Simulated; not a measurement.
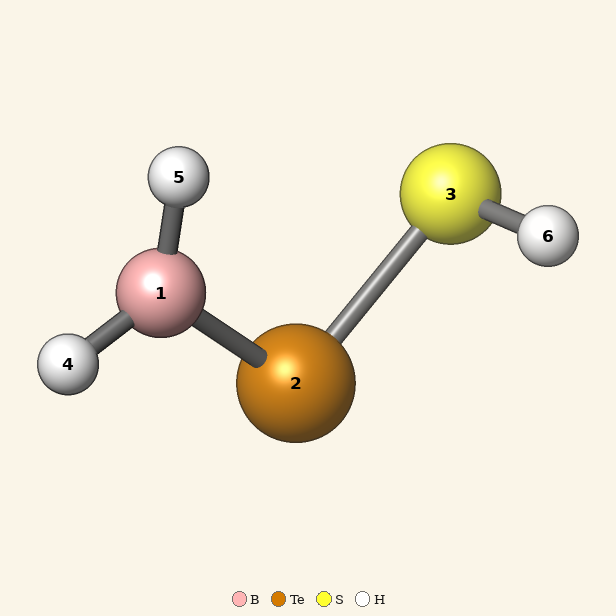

The computed structure is the end point of a PBE0-D4/def2-TZVP optimisation. No frequency run is at hand to confirm it as a minimum.

Which atoms are bonded, and how long are the bonds?

```json
{"bond": "B1–Te2", "length (Å)": "2.094", "order": "single"}
{"bond": "B1–H4", "length (Å)": "1.193", "order": "single"}
{"bond": "B1–H5", "length (Å)": "1.189", "order": "single"}
{"bond": "Te2–S3", "length (Å)": "2.400", "order": "single"}
{"bond": "S3–H6", "length (Å)": "1.343", "order": "single"}
```

Cost: the PBE0-D4/def2-TZVP relaxation behind this (6 atoms in its input) took 30 s of wall time on 2 threads of Arm Neoverse V2. The host was shared, and the program was a development build.
